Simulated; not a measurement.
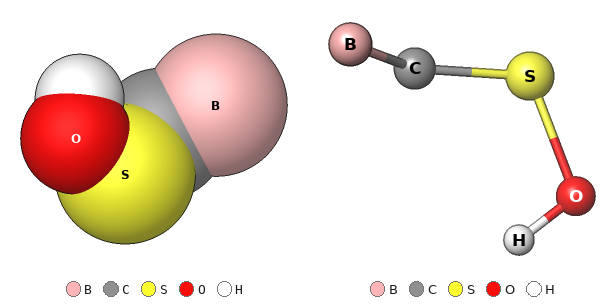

Two views of one molecule.

The geometry was computed by an optimisation with PBE-D4/def2-SVP. No frequency run is at hand to confirm it as a minimum.

### Count the atoms of each element.

CHBOS, 5 atoms: 1 carbon, 1 hydrogen, 1 boron, 1 oxygen and 1 sulfur.

### How many sets of symmetry-equivalent atoms are there?

5: 1 B, 1 C, 1 S, 1 O, 1 H.

### How many bonds of each kind are drawn?

1 C–B, 1 C–S, 1 O–S, 1 O–H. Sticks follow a distance rule.

### Which point group does it belong to?

C1.

Time and hardware: the run behind this (5 atoms in its input) took 17 s on 2 threads of Arm Neoverse V2. The host was shared with other jobs. The program was a development build.
